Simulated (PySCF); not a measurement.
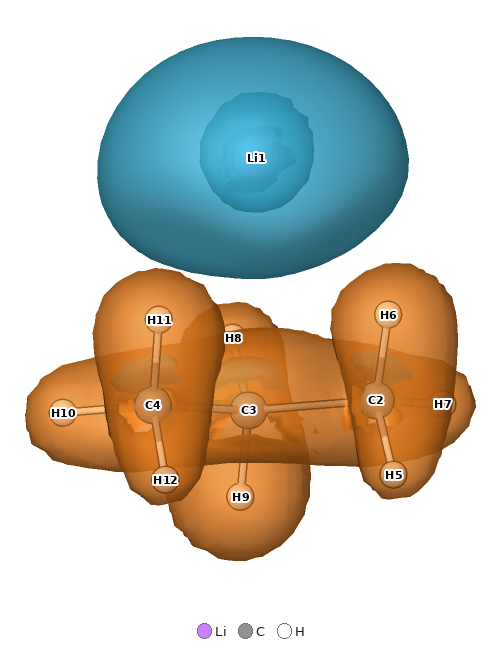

*C3H8Li, charge +1, SMILES `[Li+].CCC`. Unrelaxed difference density of S₃ less the ground state (CIS singlet states), ±0.015 e/Å³; light blue: gain, orange: loss.*

Computed with PySCF, HF/def2-SVP, geometry: GFN2-xTB. The pair's geometry is semi-empirical, so its contact may be too short or too long. GFN2-xTB bond lengths at metals and heavier atoms can be off by up to 0.1 Å and shapes distorted, which carries into these values. Without diffuse functions Rydberg states are missing, so the states' numbers hold for this basis only.

Cartesian coordinates (Å):

```
Li1     -0.0067    2.4538   -0.1069
C2       1.2645   -0.2336    0.2683
C3       0.0012   -0.3863   -0.5682
C4      -1.2633   -0.2382    0.2681
H5       1.2947   -0.9995    1.0398
H6       1.2990    0.7586    0.7686
H7       2.1532   -0.3449   -0.3485
H8      -0.0001    0.3579   -1.3915
H9       0.0032   -1.3818   -1.0166
H10     -2.1516   -0.3528   -0.3487
H11     -1.3015    0.7539    0.7685
H12     -1.2909   -1.0042    1.0397
```

How does the charge move on excitation?

0.88 e is displaced in all, of which about 0.7 e passes between atoms: C3 (0.21 e) and C2 and C4 (0.13 e each) lose electrons and Li1 (0.68 e) gains them. The state: 9.11 eV (136 nm), f = 0.068, partly diffuse acceptor orbital, which a basis without diffuse functions describes poorly; the leading pair carries 98 %; hole on C3 (26 %), C2 and C4 (17 % each) and H9 (10 %), electron on Li1 (70 %) and H6, H8 and H11 (5 % each) (atom shares of so diffuse an orbital are rough); their centroids lie 2.5 Å apart; S₂ lies within 0.1 eV of it.

Cost: the PySCF run behind this (12 atoms in its input) took 34 s (wall time) on one thread of Arm Neoverse V1. The host was shared with other jobs, which can slow a run.
